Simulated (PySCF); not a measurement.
## NMR shielding calculation, with input and output: C₃H₅F₃O

The run: NMR shielding calculation of C₃H₅F₃O, SMILES OCCC(F)(F)F. Method and program: GIAO PBE0/pcSseg-1 NMR shielding, non-relativistic, gas phase (PySCF 2.14.0).

The geometry comes from this level: PBE0-D3(BJ)/def2-SVP. Figures and captions count atoms from 1; the log counts them from 0 in places.

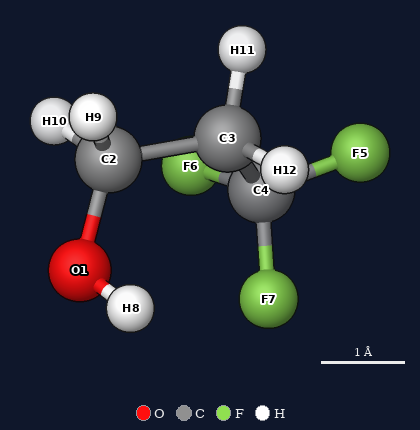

*The structure (ball-and-stick view, seen at a tilt; atoms are numbered from 1 in the order of the input).*

Bond lengths as drawn: C–C 1.51 to 1.52 Å, C–F 1.34 Å, C–H 1.10 to 1.11 Å, C–O 1.40 Å and H–O 0.96 Å.

Input
```
{"job": {"xc": "PBE0", "basis": "pcSseg-1", "kind": "nmr", "pop": false}, "charge": 0, "multiplicity": 1}
O      1.509465    -1.112023     0.251467
C      1.070867     0.176773     0.558938
C     -0.127663     0.636473    -0.258577
C     -1.321585    -0.282714    -0.191483
F     -2.392544     0.296859    -0.749370
F     -1.645243    -0.589365     1.067882
F     -1.112500    -1.427930    -0.846017
H      1.677938    -1.167597    -0.695086
H      1.871820     0.934602     0.445819
H      0.795986     0.163377     1.624729
H     -0.457315     1.626839     0.090190
H      0.131974     0.744021    -1.324518
```

The first line tells a small driver script what to run in PySCF; the rest is the geometry in Å.

Machine: 1 CPU thread, shared host.

Launch command:
```bash
OMP_NUM_THREADS=1 python <driver script> task.json out
```

The program's output
```
coarse grid: 10704 points
cycle   1  E = -491.3033360276  dE =  1.059e+00  |g| = 1.016e+00  |ddm| = 2.888e+00
cycle   2  E = -491.1415964196  dE =  1.617e-01  |g| = 1.463e+00  |ddm| = 1.401e+00
cycle   3  E = -491.4768749529  dE = -3.353e-01  |g| = 7.376e-02  |ddm| = 8.795e-01
cycle   4  E = -491.4777260899  dE = -8.511e-04  |g| = 3.761e-02  |ddm| = 7.446e-02
cycle   5  E = -491.4780421307  dE = -3.160e-04  |g| = 5.170e-03  |ddm| = 2.954e-02
cycle   6  E = -491.4780468921  dE = -4.761e-06  |g| = 1.636e-03  |ddm| = 4.204e-03
final grid: 106504 points
cycle   7  E = -491.5488757872  dE = -4.208e-05  |g| = 9.820e-03  |ddm| = 2.064e-02
cycle   8  E = -491.5488592224  dE =  1.656e-05  |g| = 1.393e-02  |ddm| = 1.418e-02
cycle   9  E = -491.5488937260  dE = -3.450e-05  |g| = 6.720e-04  |ddm| = 8.400e-03
cycle  10  E = -491.5488938079  dE = -8.198e-08  |g| = 2.392e-04  |ddm| = 6.795e-04
cycle  11  E = -491.5488938197  dE = -1.178e-08  |g| = 4.465e-05  |ddm| = 1.958e-04
cycle  12  E = -491.5488938200  dE = -2.882e-10  |g| = 1.589e-05  |ddm| = 3.627e-05
```

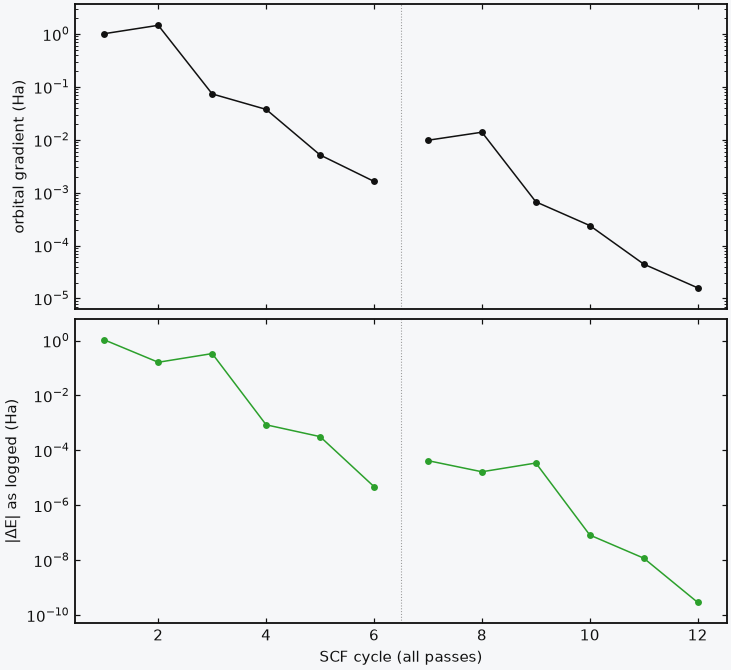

*Convergence of the self-consistent field: orbital gradient and size of the energy change against the SCF cycle. The dotted line marks the change from a coarse to the final integration grid.*

The first 6 cycles use a coarse grid, the final grid takes over at cycle 7, and the field converges after 12 cycles in all.

```
converged SCF energy = -491.5488938200

GIAO shielding tensors (ppm)
atom      isotropic    diamagn.    paramagn.     s11        s22        s33       span
  0 O      295.754     388.593     -92.839    241.288    292.691    353.282    111.995
  1 C      125.438     241.495    -116.057     97.974    113.529    164.812     66.838
  2 C      144.203     252.514    -108.311    130.887    141.127    160.595     29.707
  3 C       53.350     241.214    -187.864     50.649     53.439     55.964      5.315
  4 F      248.318     471.729    -223.411    162.761    241.125    341.068    178.308
  5 F      268.002     473.974    -205.972    179.007    284.079    340.921    161.914
  6 F      251.717     474.284    -222.567    167.236    256.001    331.913    164.677
  7 H       31.778      32.154      -0.375     24.127     28.975     42.233     18.106
  8 H       27.476      28.259      -0.783     22.163     27.014     33.250     11.086
  9 H       27.315      28.377      -1.062     23.534     26.902     31.510      7.976
 10 H       29.453      30.122      -0.669     25.605     28.467     34.289      8.684
 11 H       29.412      30.806      -1.394     26.039     28.595     33.602      7.562
```

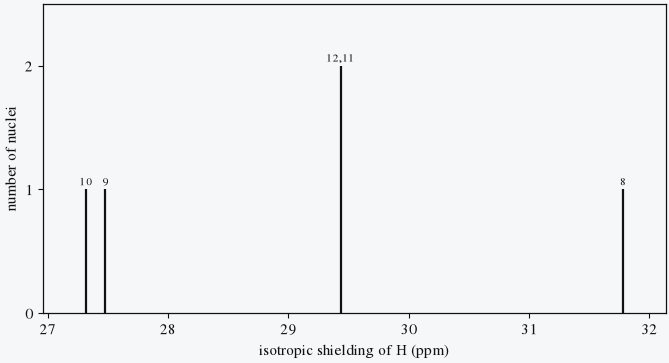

*Isotropic shieldings of the hydrogen nuclei in this fixed geometry, labelled by atom number; shielding grows to the right, so chemical shift grows to the left.*

The least shielded is H10 (27.3 ppm), the most shielded H8 (31.8 ppm).

Results in brief

| quantity | value |
| --- | --- |
| outcome | converged |
| total energy | −491.548894 hartree |
| HOMO | −8.24 eV |
| LUMO | 0.98 eV |
| dipole moment | 3.07 D |
| isotropic shielding, O | 295.8 ppm |
| isotropic shielding, C | 53.4 to 144.2 ppm |
| isotropic shielding, F | 248.3 to 268.0 ppm |
| isotropic shielding, H | 27.3 to 31.8 ppm |
| wall time | 10 s |
| peak memory | 0.75 GiB |

Hardware used: one thread of Arm Neoverse V1. The machine was shared with other jobs.
